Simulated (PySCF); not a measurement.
# C$_{5}$H$_{4}$O$_{2}$: what the fields show

| atom | x (Å) | y (Å) | z (Å) |
| --- | --- | --- | --- |
| O | 2.3088 | -1.6569 | -0.4473 |
| C | 1.8060 | -0.5647 | -0.1596 |
| C | 0.3756 | -0.3586 | 0.0112 |
| C | -0.6362 | -1.2609 | 0.1325 |
| C | -1.7168 | -0.2495 | 0.4228 |
| C | -0.5631 | 0.7614 | 0.1688 |
| O | -0.5560 | 1.9670 | 0.2411 |
| H | 2.4880 | 0.2826 | -0.0777 |
| H | -0.6175 | -2.3214 | 0.2904 |
| H | -2.5482 | -0.2844 | -0.2851 |
| H | -2.0722 | -0.3087 | 1.4478 |

Geometry: GFN2-xTB, MD frame at 250 fs, 200 K.

Level of theory: PBE0/pcSseg-1, SCF density, gas phase, non-relativistic (PySCF).

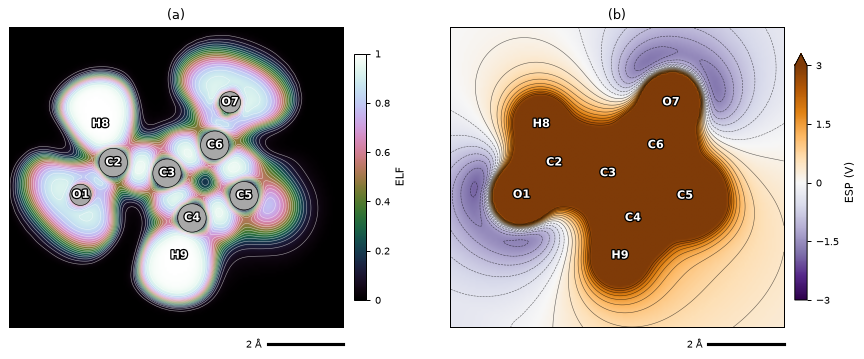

Figure 1. (a) electron localisation function; (b) electrostatic potential on the plane of atoms C4, C3 and C6. Grey discs cover the atomic cores in the ELF map.

What do the fields say about this system?

- The plane passes through O, C and H nuclei.
- C–O (1.21 Å): the ELF peaks at about 0.85 between the atoms (a short, multiple covalent bond).
- C–C (1.36 Å): the ELF peaks at about 0.90 between the atoms; localised, covalent bonding.
- C–H (1.07 Å): the ELF climbs to about 1 towards the hydrogen, as it does in any bond to H: an ordinary covalent bond to hydrogen.
- C–C (1.46 Å): the ELF peaks at about 0.95 between the atoms, as expected for localised, covalent bonding.
- C–C (1.51 Å): the ELF peaks at about 0.95 between the atoms (localised, covalent bonding).
- The ELF also peaks beside O1 and O7, away from the bonds: lone-pair regions.
- In this plane, outside the dense part of the molecule, the potential is most negative (−1.9 V) near O1.

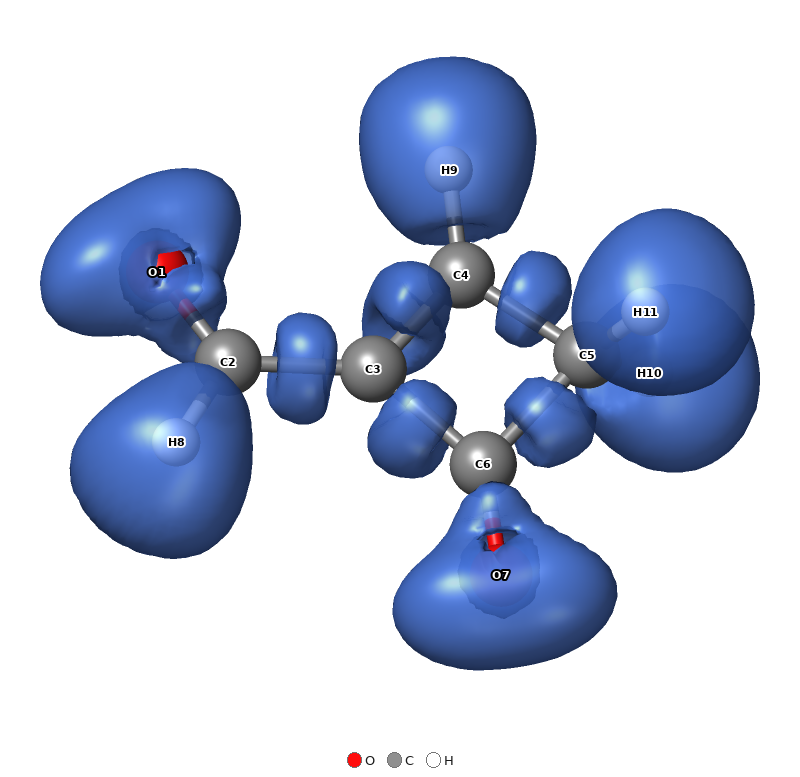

Figure 2. Isosurface of the ELF at 0.75 (blue), seen at a tilt. Only the valence region is drawn (cores and ρ < 0.01 e/Å³ removed).

Identify the bonds, lone pairs and shells in this picture.

The surface consists of five regions between bonded C–C atoms (shared pairs), four regions around hydrogen nuclei and two regions on O in which the atom's valence shell and bonds are merged.

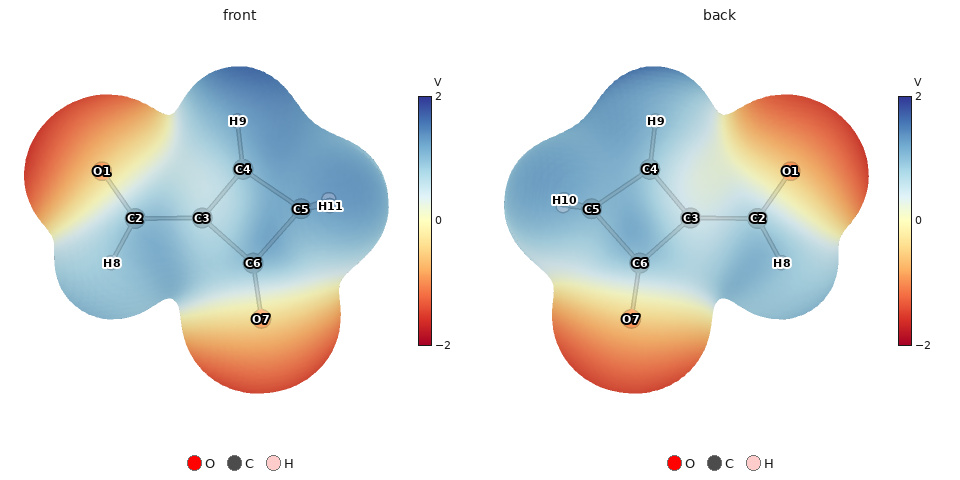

Figure 3. The electrostatic potential painted on the density surface at 0.002 e/bohr³, seen from the front and from behind; red is negative and blue positive.

Which sites attract a positive test charge, and which a negative one?

A positive charge is drawn to the negative regions and a negative charge to the positive ones. The most negative region (about −1.5 V) lies over O1, the most positive (about +1.6 V) over H9. O1 is a likely acceptor of a hydrogen bond.

How polar is the molecule by this calculation?

Its dipole moment is 2.76 D.

Time and hardware: the PBE0/pcSseg-1 NMR shielding run behind this (11 atoms in its input) took 22 s (wall time) on one thread of Intel Xeon Platinum 8259CL, with a peak memory of 0.67 GiB. The host was shared, so the time is rough.
